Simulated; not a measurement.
# Calculations on C$_{2}$H$_{8}$BNSi

## 1. Relaxation

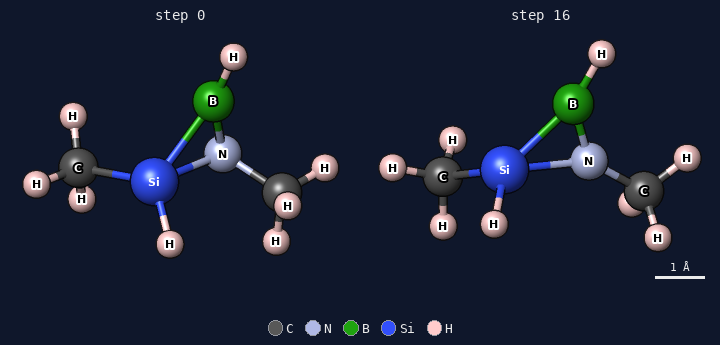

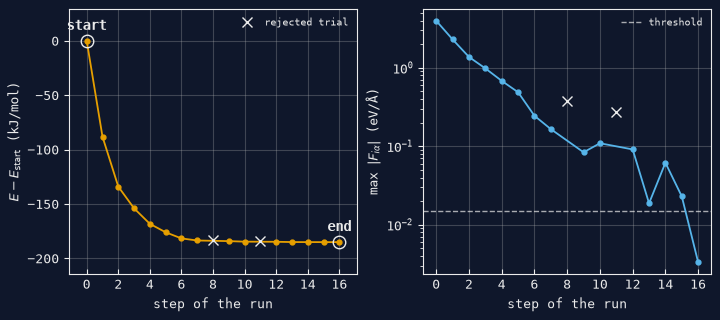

First and last geometry of a relaxation of C₂H₈BNSi, with the history of the run. A ball-and-stick model, seen at a tilt.

The run was meant to prepare an end point of a later path (torsion) calculation, from a guessed geometry; whether the relaxed structure still is that end point isn't judged here.

All numbers below come from RKS PBE-D4/def2-SVP. Settings: no spin polarisation; force threshold 0.015 eV/Å; at most 40 steps.

> Read the history and describe the run.

It converged. The energy falls by 185.0 kJ/mol in 14 accepted moves (16 points after the start). The largest force component goes from 4 to 0.0033 eV/Å. The line search rejected the trial steps at points 8, 11 of the run, counted from 0. The largest moves after the best rigid fit, 1.07 Å, are those of H atoms. By element the largest moves are H 1.07 Å, N 0.79 Å, Si 0.42 Å, B 0.38 Å, C 0.25 Å. Some distances before and after: B–N 1.525 → 1.388 Å, B–Si 2.035 → 1.948 Å, H–Si 1.450 → 1.509 Å, C–H 1.162 → 1.111 Å. Among the angles between lasting bonds that change: C–N–Si 109.3° → 146.3°, C–N–B 108.2° → 139.8°, N–B–H 150.5° → 135.7°.

## 2. Relaxation

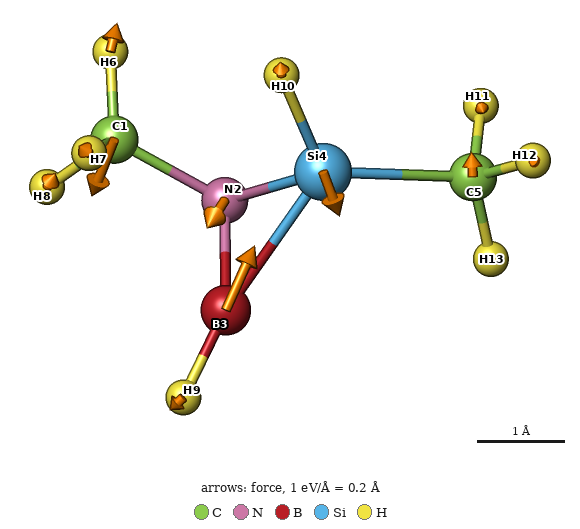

Starting geometry of C2H8BNSi with the computed forces as orange arrows. A ball-and-stick model, seen face on.

The run was meant to prepare an end point of a later path (torsion) calculation, from a guessed geometry; whether the relaxed structure still is that end point isn't judged here.

All numbers below come from RKS PBE-D4/def2-SVP.

Input file:
```yaml
crystal:
  periodic: [false, false, false]
  atoms:
    - { symbol: C, position_ang: [-0.4712, -0.5891, 1.8416] }
    - { symbol: "N", position_ang: [-0.6497, -0.5404, 0.3662] }
    - { symbol: B, position_ang: [-2.10939, -0.85175, 0.05302] }
    - { symbol: Si, position_ang: [-0.64794, -2.22527, -0.29243] }
    - { symbol: C, position_ang: [0.06196, -2.10372, -2.04645] }
    - { symbol: H, position_ang: [0.5243, -0.6702, 2.2] }
    - { symbol: H, position_ang: [-1.1219, -1.3574, 2.2499] }
    - { symbol: H, position_ang: [-0.8685, 0.4321, 2.2281] }
    - { symbol: H, position_ang: [-3.2523, -0.63449, 0.19688] }
    - { symbol: H, position_ang: [-0.12721, -3.14051, 0.70455] }
    - { symbol: H, position_ang: [1.13075, -1.73437, -1.97823] }
    - { symbol: H, position_ang: [0.04682, -3.14319, -2.4502] }
    - { symbol: H, position_ang: [-0.49189, -1.38977, -2.68217] }
basis:
  gaussian: { orbitals: def2-SVP }
hamiltonian:
  xc: pbe
  dispersion: d4
relax:
  f_tol: 0.015
  max_steps: 40
```

Run as
```bash
dft run input.yaml --threads 2 --pin off --max-ram 3072MiB --backend cpu --events-out ev --progress --plain --runs-dir out
```

Is this structure relaxed? If not, where do the atoms go?

Answer. It isn't relaxed: the largest force vector, on C atoms, is 4.19 eV/Å. The final displacements have little in common with the starting forces (cosine between the two patterns 0.13). The largest moves after the best rigid fit, 1.15 Å, are those of H6 and H7. By element the largest moves are H 1.15 Å, N 0.81 Å, Si 0.43 Å, B 0.40 Å, C 0.24 Å. Some distances before and after: N2–B3 1.525 → 1.388 Å, B3–Si4 2.035 → 1.948 Å, Si4–H10 1.450 → 1.509 Å, C1–H8 1.162 → 1.110 Å. Bond angles that change, for instance: C1–N2–Si4 109.3° → 146.4°, C1–N2–B3 108.2° → 139.8°, N2–B3–H9 150.5° → 135.7°. The energy falls by 45.8 kcal/mol in 15 accepted moves (17 points after the start). The largest force component goes from 3.9 to 0.0069 eV/Å. The line search rejected the trial steps at points 8, 13 of the run, counted from 0. The forces were under the threshold at step 14 (counted from 0), but the run went on from there.

## 3. Path

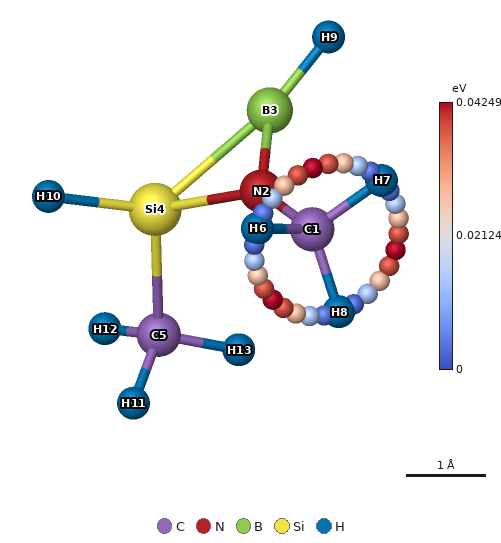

A nudged-elastic-band calculation for C2H8BNSi. Images are numbered from 0 (start) to 10 (end). The start is drawn whole; smaller spheres mark the moving atoms (H) in the later images, joined by lines and coloured by the energy of the image relative to the start. A ball-and-stick model, seen from a free direction.

These are results of RKS PBE-D4/def2-SVP, not measurements. Set-up: 9 movable images; climbing image; force threshold 0.05 eV/Å; iteration limit 60; starting path by image-dependent pair potential.

Q: Describe the path and its energy.

A: The motion is a rotation about the C1–N2 bond by about 120°. No bond forms or breaks between the ends. The two ends have the same energy, and the highest point, image 5, lies 0.042 eV above the start. The band is converged. At the top, the vibrational analysis gives one imaginary mode (130i cm⁻¹), as a transition state must have.

Cost: 98 s on 2 threads of Arm Neoverse V1, with other jobs on the host, peak memory 0.15 GiB.
